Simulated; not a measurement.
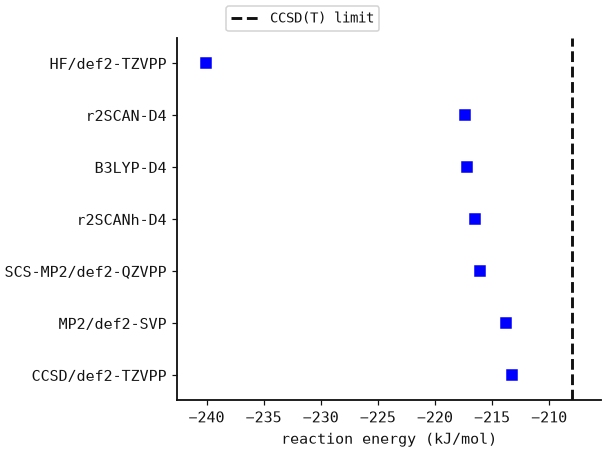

Electronic reaction energy of C₃H₈OSi (CC[Si]OC) [singlet] + HF (F) → CH₃FOSi (CO[Si]F) [singlet] + C₂H₆ (CC) (SMILES in brackets) at several levels (functionals in def2-TZVPP unless a basis is named), isolated molecules at PBE0-D4 triple-zeta geometries, minima by their frequencies, no zero-point or thermal terms. The line is frozen-core CCSD(T) at the basis limit (MP2 extrapolated from triple and quadruple zeta, plus CCSD(T) less MP2 in a smaller set). The distance of SCS-MP2/def2-QZVPP, MP2/def2-SVP and CCSD/def2-TZVPP to the limit includes basis error.

### What range do the values span, the line included?

From −240.0 kJ/mol (HF/def2-TZVPP) to −208.0 kJ/mol (CCSD(T) limit).

### Give the values.

| level | kJ/mol | less CCSD(T) limit |
| --- | --- | --- |
| HF/def2-TZVPP | −240.0 | −32.0 |
| r2SCAN-D4 | −217.4 | −9.3 |
| B3LYP-D4 | −217.2 | −9.1 |
| r2SCANh-D4 | −216.5 | −8.5 |
| SCS-MP2/def2-QZVPP | −216.1 | −8.1 |
| MP2/def2-SVP | −213.8 | −5.8 |
| CCSD/def2-TZVPP | −213.2 | −5.2 |
| CCSD(T) limit | −208.0 | 0.0 |

Caveats: one conformer of each flexible molecule.
